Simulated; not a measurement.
# SnCl2 (model cell, started as CdI2 type): from the cell to its phonons

Wanted: phonon frequencies of SnCl2 (model cell, started as CdI2 type) and what follows from them.

Main program and level: unnamed code; DFT PBEsol, scalar-relativistic, plane waves, PAW.

The structure was built from a prototype and need not be the compound's stable phase.

## (1) Starting point

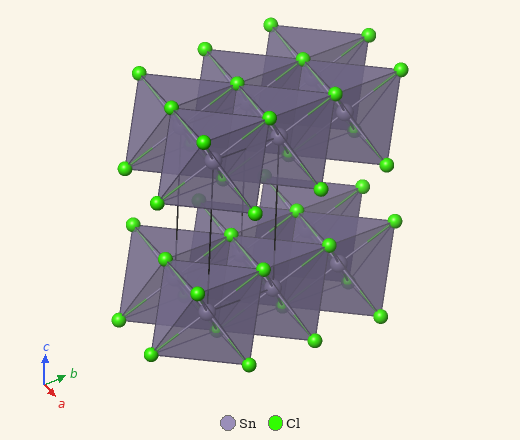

The cell as given, slightly off an axis (tin purple, chlorine green). 1×2×1 cells are drawn. Some periodic images of atoms are drawn too.

Structure file:

```cif
data_structure
_symmetry_space_group_name_H-M 'P 1'
_symmetry_Int_Tables_number 1
_cell_length_a 4.2195
_cell_length_b 4.2195
_cell_length_c 6.8356
_cell_angle_alpha 90.000
_cell_angle_beta 90.000
_cell_angle_gamma 120.000
_cell_volume 105.40
loop_
_atom_site_label
_atom_site_type_symbol
_atom_site_fract_x
_atom_site_fract_y
_atom_site_fract_z
_atom_site_occupancy
Sn1 Sn 0.00000 0.00000 0.00000 1
Cl2 Cl 0.33333 0.66667 0.25000 1
Cl3 Cl 0.66667 0.33333 0.75000 1
```

## (2) Coarse relaxation

A rough relaxation comes first, because large forces or stress need no tight tolerances yet.

Input file input.yaml:

```yaml
crystal:
  lattice:
    - [4.2195, 0.0, 0.0]
    - [-2.10975, 3.65419, 0.0]
    - [0.0, 0.0, 6.83559]
  atoms:
    - { symbol: Sn, position: [0.0, 0.0, 0.0] }
    - { symbol: Cl, position: [0.333333, 0.666667, 0.25] }
    - { symbol: Cl, position: [0.666667, 0.333333, 0.75] }
kpoints:
  mp_grid: { grid: [6, 6, 4] }
hamiltonian:
  xc: pbesol
scf:
  occupations: { method: gaussian, width: 0.1 }
output:
  forces: true
  stress: true
  eigenvalues: true
relax:
  adjacent_minimum: "off"
  f_tol: 0.05
  max_steps: 80
  cell: { stress_tol: 0.5 }
```

The run is started by

```sh
dft run input.yaml --threads 4 --pin off --max-ram 7168MiB --backend cpu --events-out ev --progress --plain --runs-dir out
```

Numbers of over 12 decimals in the logs are rounded to 6 here.

The log of the run:

```text
[...]
F+E_penalty+E_count = -8074.19631599 eV   max|allowed force component| = 1.248e-2 eV/Å   (the final SCF, on the basis selected at the relaxed cell)
  cell:  # Å, volume = 102.6175 Å³
    - [4.194103, 0, 6.422295808832227e-18]
    - [-2.097051, 3.632199, -3.2111479044161137e-18]
    - [1.040412517694089e-17, 0.0, 6.736162]
  atoms:
    - { symbol: Sn, position: [0, 0, 0] }
    - { symbol: Cl, position: [0.333333, 0.666667, 0.221501] }
    - { symbol: Cl, position: [0.666667, 0.333333, 0.778499] }
[key lines of the parts left out:]
SCF converged after 3 iterations
Free energy (F): -8074.196316 eV
Fermi energy:    3.226226 eV
P = ⅓ Tr σ = 0.0511 GPa (0.511 kbar)
```

Elapsed: 2.9 s, on 4 threads of Arm Neoverse V1, shared host; peak memory 0.41 GiB.

The steps of the relaxation:

| step | energy less that of the first step (eV) | largest force component (eV/Å) | pressure (GPa) | volume (Å³) |
| --- | --- | --- | --- | --- |
| 1 | 0.0000 | 0.8101 | -3.50 | 105.40 |
| 2 | -0.1930 | 0.0124 | 0.05 | 102.62 |
| 3* | -0.1927 | 0.0125 | 0.05 | 102.62 |

Relaxation steps marked * repeat the geometry before them on a plane-wave basis chosen anew for their cell, so energy and pressure can jump there.

Forces are held to the 12 operations that the run works with; a distortion that breaks them can't arise in this run.

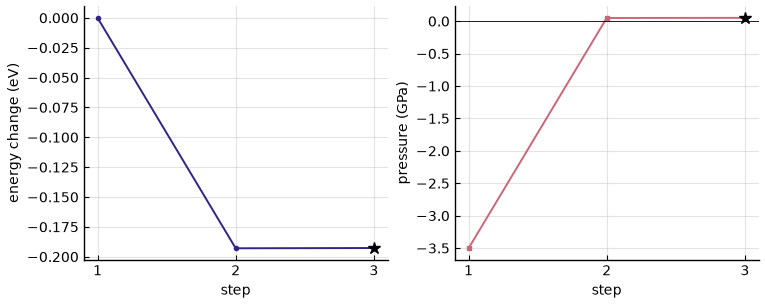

Energy and pressure along the relaxation. Stars mark steps on a basis chosen anew.

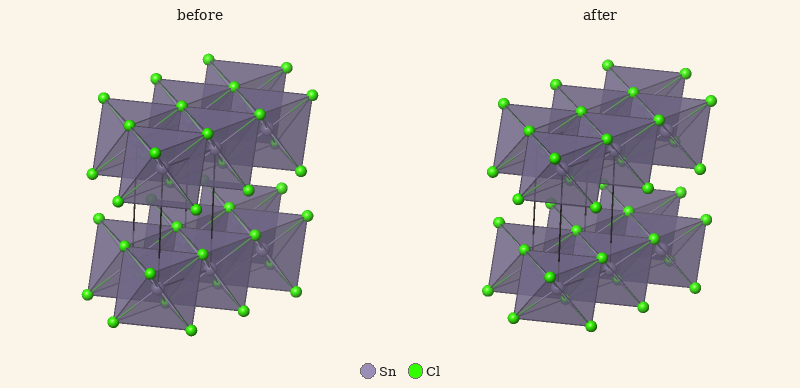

The structure before and after the relaxation, drawn at the same scale.

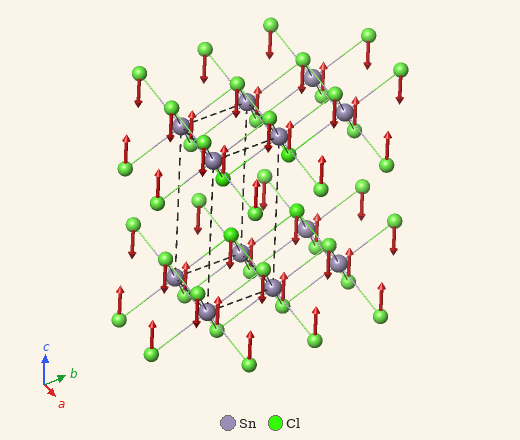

Displacements in the relaxation, exaggerated, measured against the changing cell; the longest in the cell stands for 0.19 Å. 1×2×1 cells are drawn. Some periodic images of atoms are drawn too.

| conventional cell, symmetrised | before | after | change |
| --- | --- | --- | --- |
| a (Å) | 4.219 | 4.194 | -0.6 % |
| b (Å) | 4.219 | 4.194 | -0.6 % |
| c (Å) | 6.836 | 6.736 | -1.5 % |
| volume (Å³/atom) | 35.13 | 34.21 | -2.6 % |

The atoms that moved most (Å, as changes of fractional coordinates times the final cell):

| atom | dx | dy | dz | length |
| --- | --- | --- | --- | --- |
| Cl3 | 0.000 | 0.000 | 0.192 | 0.192 |
| Cl2 | 0.000 | 0.000 | -0.192 | 0.192 |

Final coordinates:

```cif
data_structure
_symmetry_space_group_name_H-M 'P 1'
_symmetry_Int_Tables_number 1
_cell_length_a 4.1941
_cell_length_b 4.1941
_cell_length_c 6.7362
_cell_angle_alpha 90.000
_cell_angle_beta 90.000
_cell_angle_gamma 120.000
_cell_volume 102.62
loop_
_atom_site_label
_atom_site_type_symbol
_atom_site_fract_x
_atom_site_fract_y
_atom_site_fract_z
_atom_site_occupancy
Sn1 Sn 0.00000 0.00000 0.00000 1
Cl2 Cl 0.33333 0.66667 0.22150 1
Cl3 Cl 0.66667 0.33333 0.77850 1
```

Numbers from this step:

- pressure: 0.05114 GPa
- gap on the k-mesh: 2.126 eV
- volume per atom: 34.21 Å³
- direct gap on mesh: 2.774 eV

In this step the volume went from 35.13 to 34.21 Å³/atom.

## (3) Bringing the structure to rest

The cell and atoms are relaxed, since residual forces and stress would shift the frequencies.

Input file input.yaml:

```yaml
crystal:
  lattice:
    - [4.1941026228, 0.0, 0.0]
    - [-2.0970513114, 3.6321994175, 0.0]
    - [0.0, 0.0, 6.7361618116]
  atoms:
    - { symbol: Sn, position: [0.0, 0.0, 0.0] }
    - { symbol: Cl, position: [0.3333333333, 0.6666666667, 0.2215012142] }
    - { symbol: Cl, position: [0.6666666667, 0.3333333333, 0.7784987858] }
kpoints:
  mp_grid: { grid: [9, 9, 4] }
hamiltonian:
  xc: pbesol
scf:
  occupations: { method: gaussian, width: 0.02 }
output:
  forces: true
  stress: true
  eigenvalues: true
  write_density: true
  write_potential: true
  elf: true
  volumetric_format: npy
relax:
  adjacent_minimum: "off"
  f_tol: 0.005
  max_steps: 80
  cell: { stress_tol: 0.05 }
```

The log of the run:

```text
[...]
Crystal: 3 atoms, lattice volume = 102.617 Å³
Basis set: ecut = 420 eV, 1985 PW (Γ), exchange–correlation on 60×60×96 points (8 copies of the dense FFT grid, shifted against one another)
Bands: 18, of which v1, the nominal top of the filled ones, is band 14 counted from 1 (13 counted from 0)
Symmetry: 12 space group operations
[...]
k-points: 43 of 324
[...]
SCF iter   1: F=—  HF=-8074.202689 eV  |F-HF|=—  |Δ(HF+E_count)|=         —  Δρ=3.40e-3  dr2=1.97e-2  ethr=1.77e-3  ⟨swp⟩=7.1  Hψ=4495  notcnv=0
[...]
SCF iter   6: F=-8074.196388 eV  HF=-8074.196388 eV  |F-HF|=7.98e-8  |Δ(HF+E_count)|=   2.05e-6  Δρ=2.75e-6  dr2=1.57e-8  ethr=3.57e-10  ⟨swp⟩=11.8  Hψ=6247  notcnv=0
SCF 1 converged in 6 iterations: F = -8074.196388 eV  dr2 = 1.57e-8
[...]
relax step   1: F+E_penalty+E_count = -8074.19638833 eV  Δ(F+E_penalty+E_count) = +0.000e0 eV  max|allowed force component| = 1.251e-2 eV/Å  Δτ_max = 0.0000 Å  P = +0.051 GPa  Ω = 102.617 Å³  (6 SCF iters, dr2 threshold 1.00e-7 eV, accepted)
Crystal: 3 atoms, lattice volume = 102.517 Å³
[...]
SCF iter   4: F=-8074.196574 eV  HF=-8074.196574 eV  |F-HF|=1.63e-8  |Δ(HF+E_count)|=   1.87e-7  Δρ=2.27e-6  dr2=1.01e-8  ethr=6.97e-11  ⟨swp⟩=10.0  Hψ=5946  notcnv=0
SCF 2 converged in 4 iterations: F = -8074.196574 eV  dr2 = 1.01e-8
relax step   2: F+E_penalty+E_count = -8074.19657401 eV  Δ(F+E_penalty+E_count) = -1.857e-4 eV  max|allowed force component| = 5.522e-3 eV/Å  Δτ_max = 0.0063 Å  P = -0.045 GPa  Ω = 102.517 Å³  energy of the carried Pulay correction = +8.387e-6 eV  (4 SCF iters, dr2 threshold 1.95e-8 eV, accepted)
Crystal: 3 atoms, lattice volume = 102.167 Å³
Basis set: ecut = 420 eV, 1961 PW (Γ), exchange–correlation on 60×60×96 points (8 copies of the dense FFT grid, shifted against one another)
[...]
SCF iter   5: F=-8074.196844 eV  HF=-8074.196844 eV  |F-HF|=2.12e-8  |Δ(HF+E_count)|=   9.18e-8  Δρ=2.11e-6  dr2=6.79e-9  ethr=1.06e-10  ⟨swp⟩=9.1  Hψ=5161  notcnv=0
SCF 3 converged in 5 iterations: F = -8074.196844 eV  dr2 = 6.79e-9
relax step   3: F+E_penalty+E_count = -8074.19684386 eV  Δ(F+E_penalty+E_count) = -2.698e-4 eV  max|allowed force component| = 1.156e-2 eV/Å  Δτ_max = 0.0069 Å  P = -0.091 GPa  Ω = 102.167 Å³  energy of the carried Pulay correction = +3.761e-5 eV  (5 SCF iters, dr2 threshold 2.98e-8 eV, accepted)
[...]
relax step   4: F+E_penalty+E_count = -8074.19867632 eV  Δ(F+E_penalty+E_count) = -1.832e-3 eV  max|allowed force component| = 2.444e-2 eV/Å  Δτ_max = 0.0581 Å  P = -0.245 GPa  Ω = 98.630 Å³  energy of the carried Pulay correction = +3.385e-4 eV  (6 SCF iters, dr2 threshold 4.74e-8 eV, accepted)
[...]
relax step   5: F+E_penalty+E_count = -8074.19941200 eV  Δ(F+E_penalty+E_count) = -7.357e-4 eV  max|allowed force component| = 1.436e-2 eV/Å  Δτ_max = 0.0724 Å  P = -0.163 GPa  Ω = 93.948 Å³  energy of the carried Pulay correction = +7.537e-4 eV  (6 SCF iters, dr2 threshold 1.90e-7 eV, accepted)
[...]
relax step   6: F+E_penalty+E_count = -8074.19989969 eV  Δ(F+E_penalty+E_count) = -4.877e-4 eV  max|allowed force component| = 1.506e-2 eV/Å  Δτ_max = 0.0351 Å  P = -0.148 GPa  Ω = 96.105 Å³  energy of the carried Pulay correction = +5.600e-4 eV  (6 SCF iters, dr2 threshold 1.42e-7 eV, accepted)
[...]
relax step   7: F+E_penalty+E_count = -8074.20016749 eV  Δ(F+E_penalty+E_count) = -2.678e-4 eV  max|allowed force component| = 8.545e-3 eV/Å  Δτ_max = 0.0080 Å  P = -0.074 GPa  Ω = 95.484 Å³  energy of the carried Pulay correction = +6.153e-4 eV  (5 SCF iters, dr2 threshold 7.44e-8 eV, accepted)
[...]
relax step   8: F+E_penalty+E_count = -8074.20027914 eV  Δ(F+E_penalty+E_count) = -1.117e-4 eV  max|allowed force component| = 1.473e-3 eV/Å  Δτ_max = 0.0064 Å  P = +0.007 GPa  Ω = 94.912 Å³  energy of the carried Pulay correction = +6.666e-4 eV  (5 SCF iters, dr2 threshold 1.75e-8 eV, accepted)
Basis set: ecut = 420 eV, 1851 PW (Γ), exchange–correlation on 60×60×90 points (8 copies of the dense FFT grid, shifted against one another)
[...]
SCF iter   6: F=-8074.199853 eV  HF=-8074.199853 eV  |F-HF|=2.09e-11  |Δ(HF+E_count)|=  2.49e-10  Δρ=5.33e-8  dr2=6.31e-12  ethr=1.00e-12  ⟨swp⟩=6.3  Hψ=3427  notcnv=0
SCF 9 converged in 6 iterations: F = -8074.199853 eV  dr2 = 6.31e-12
relax step   9: F+E_penalty+E_count = -8074.19985296 eV  Δ(F+E_penalty+E_count) = +4.262e-4 eV  max|allowed force component| = 1.661e-3 eV/Å  Δτ_max = 0.0000 Å  P = +0.004 GPa  Ω = 94.912 Å³  stress off target by 5.56e-3 GPa  SCF on the basis re-selected at this cell (its energy is not comparable with the rows above)  (6 SCF iters)
[...]
SCF converged after 6 iterations
Free energy (F): -8074.199853 eV
[...]
Internal energy: -8074.199853 eV  (E = F + TS)
E sigma→0 (E₀):  -8074.199853 eV
Fermi energy:    3.936909 eV
[...]
--- Forces (eV/Å), atoms counted from 1 ---
  atom   1  Sn    -0.00000000     0.00000000     0.00000000
  atom   2  Cl     0.00000000    -0.00000000     0.00166105
  atom   3  Cl    -0.00000000     0.00000000    -0.00166105
  max |Σ_I F_I| component: 1.85e-17 eV/Å
--- Stress (GPa, compression-positive) ---
        0.005561      -0.000000      -0.000000
        0.000000       0.005561       0.000000
       -0.000000       0.000000       0.000705
  P = ⅓ Tr σ = 0.0039 GPa (0.039 kbar)
--- Band table (eV; the first three rows and the last of 43) ---
  k-point 0: bands = [... 10 lower, 0.6432, 0.6432, 1.2226, 1.6692, 5.1358, 6.8751, 6.8751, 10.0412]
  k-point 1: bands = [... 10 lower, 0.6840, 0.6840, 0.8082, 2.0915, 5.0497, 6.8265, 6.8265, 10.3762]
  k-point 2: bands = [... 10 lower, 0.5607, 0.7095, 0.7095, 2.3507, 4.9562, 6.7793, 6.7793, 11.1341]
  k-point 42: bands = [... 10 lower, -0.4288, 1.0070, 1.0070, 2.9174, 7.0164, 7.0164, 7.4184, 11.2071]
--- Relaxed structure (8 steps of the walk, 8 accepted, 1 SCFs on fresh bases) ---
[...]
cell:  # Å, volume = 94.9124 Å³
    - [4.204670, 0, -3.5951669684209185e-17]
    - [-2.102335, 3.641351, 1.7975834842104602e-17]
    - [-5.774209316456996e-17, 0, 6.199095]
  atoms:
    - { symbol: Sn, position: [0, 0, 0] }
    - { symbol: Cl, position: [0.333333, 0.666667, 0.239776] }
    - { symbol: Cl, position: [0.666667, 0.333333, 0.760224] }
```

Wall time 13 s (4 threads); peak memory 0.44 GiB; 50 s of CPU time.

The steps of the relaxation:

| step | energy less that of the first step (eV) | largest force component (eV/Å) | pressure (GPa) | volume (Å³) |
| --- | --- | --- | --- | --- |
| 1 | 0.0000 | 0.0125 | 0.05 | 102.62 |
| 2 | -0.0002 | 0.0055 | -0.05 | 102.52 |
| 3 | -0.0005 | 0.0116 | -0.09 | 102.17 |
| 4 | -0.0023 | 0.0244 | -0.24 | 98.63 |
| 5 | -0.0030 | 0.0144 | -0.16 | 93.95 |
| 6 | -0.0035 | 0.0151 | -0.15 | 96.10 |
| 7 | -0.0038 | 0.0085 | -0.07 | 95.48 |
| 8 | -0.0039 | 0.0015 | 0.01 | 94.91 |
| 9* | -0.0035 | 0.0017 | 0.00 | 94.91 |

Relaxation steps marked * repeat the geometry before them on a plane-wave basis chosen anew for their cell, so energy and pressure can jump there.

Forces are held to the 12 operations that the run works with; a distortion that breaks them can't arise in this run.

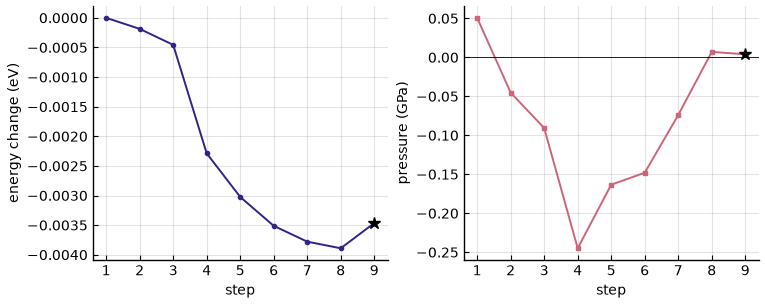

Energy and pressure along the relaxation. Stars mark steps on a basis chosen anew.

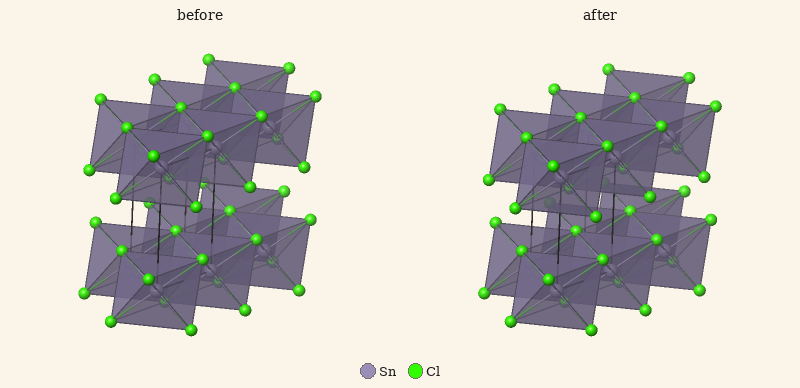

The structure before and after the relaxation, drawn at the same scale.

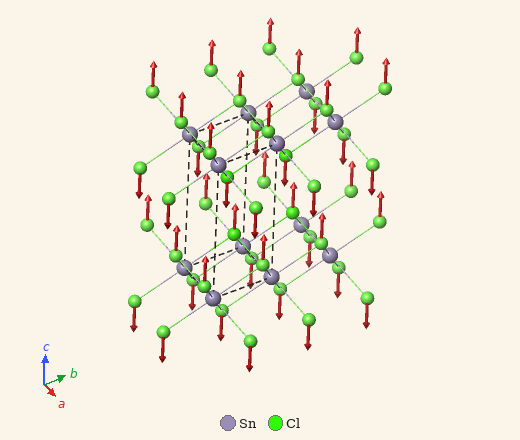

Displacements in the relaxation, exaggerated, measured against the changing cell; the longest in the cell stands for 0.11 Å. 1×2×1 cells are drawn. Some periodic images of atoms are drawn too.

| conventional cell, symmetrised | before | after | change |
| --- | --- | --- | --- |
| a (Å) | 4.194 | 4.205 | +0.3 % |
| b (Å) | 4.194 | 4.205 | +0.3 % |
| c (Å) | 6.736 | 6.199 | -8.0 % |
| volume (Å³/atom) | 34.21 | 31.64 | -7.5 % |

The atoms that moved most (Å, as changes of fractional coordinates times the final cell):

| atom | dx | dy | dz | length |
| --- | --- | --- | --- | --- |
| Cl3 | 0.000 | 0.000 | -0.113 | 0.113 |
| Cl2 | 0.000 | 0.000 | 0.113 | 0.113 |

Final coordinates:

```
Sn Cl
1.0
     4.20467    0.00000    0.00000
    -2.10234    3.64135    0.00000
     0.00000    0.00000    6.19909
Sn Cl
1 2
Cartesian
  0.0000 0.0000 0.0000
  0.0000 2.4276 1.4864
  2.1023 1.2138 4.7127
```

Numbers from this step:

| Item | Value |
| --- | --- |
| pressure | 0.003942 GPa |
| gap on the k-mesh | 2.039 eV |
| volume per atom | 31.64 Å³ |
| direct gap on mesh | 2.606 eV |

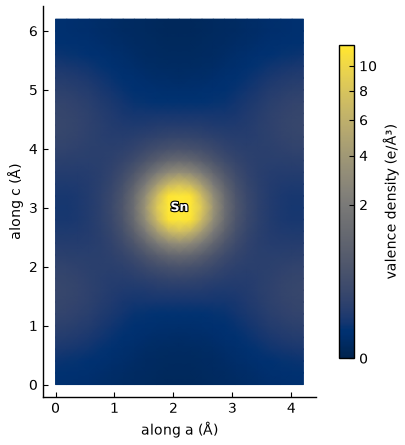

Valence density in the ac plane at fractional y = 0.000, with atoms of Sn within 0.2 Å of it. It is the smooth field of the valence electrons, not physical close to the nuclei. The map starts off the cell's origin, so that atoms lie inside it. The colour scale is stretched toward low values.

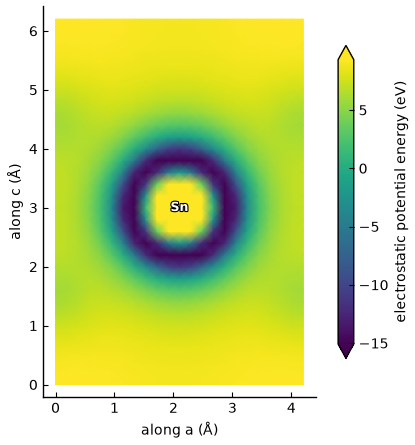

Electrostatic potential energy in the ac plane at fractional y = 0.000, with atoms of Sn within 0.2 Å of it. With pseudopotentials it is smooth inside the atoms' cores, unlike the true potential. The map starts off the cell's origin, so that atoms lie inside it.

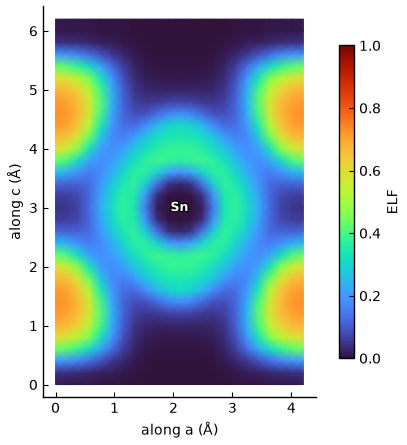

ELF in the ac plane at fractional y = 0.000, with atoms of Sn within 0.2 Å of it. It is the smooth field of the valence electrons, not physical close to the nuclei. The map starts off the cell's origin, so that atoms lie inside it.

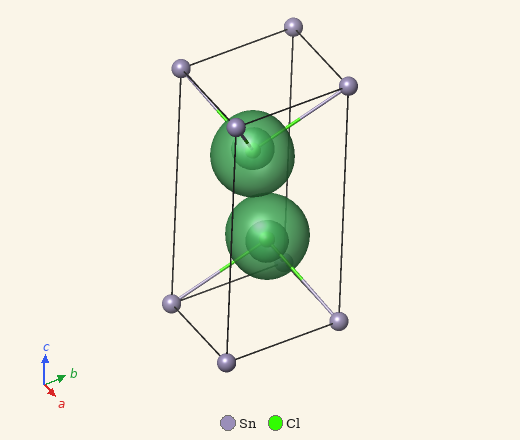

Surface of ELF = 0.81. Bonds to atoms that aren't drawn are left out.

In this step the volume went from 34.21 to 31.64 Å³/atom.

(Part 1 of 3 ends here.)

[Logs are printed without paths, hosts, clocks, repeated set-up lines and the standing remarks that a program may print on its own settings, such as how far it seeks lower states.]

[Hosts, paths, dates, database ids (printed as entryN), source tags and the programs' standing remarks are cut or masked in the printed files.]
